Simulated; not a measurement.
# Bands of honeycomb CdS monolayer along high-symmetry lines in an electric field

Honeycomb CdS monolayer, a = 4.231 Å in the plane. Computed with PBE (a plane-wave cutoff of 420 eV and 12 × 12 × 1 k-points). The field stands at right angles to the layer. Each panel has its zero at its own valence-band top.

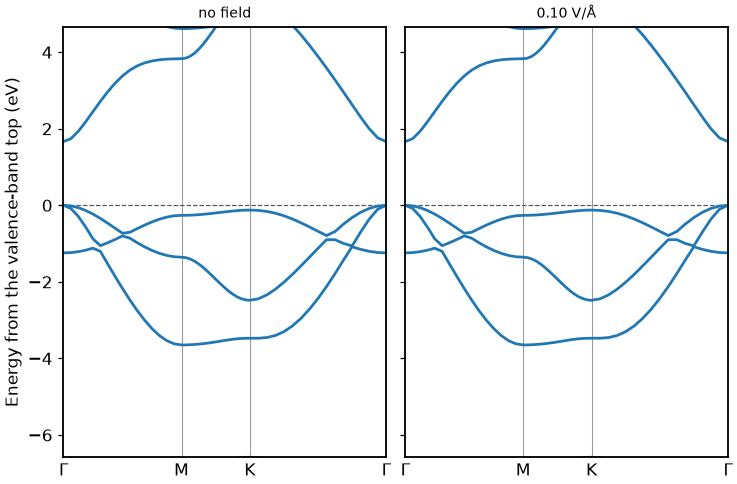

| field | gap on the path (eV) | smallest vertical gap (eV) | valence top | conduction bottom |
| --- | --- | --- | --- | --- |
| no field | 1.66 | 1.66 | Γ | Γ |
| 0.10 V/Å | 1.66 | 1.66 | Γ | Γ |

The gap on this path changes by less than 0.01 eV. Gaps from PBE tend to fall short of measured ones, often by a third or more. The run leaves out spin–orbit coupling, which splits some of these bands by up to a few tenths of an eV.

Wall times of the underlying runs (PBE-D3(BJ), CdS, 2 atoms, k-mesh 12×12×1, cutoff 420 eV), all on 2 threads of AMD EPYC 9R45 (Zen 5), shared host:

| run | wall time |
| --- | --- |
| SCF, bands and DOS | 2.7 s |
| SCF and bands | 2.7 s |
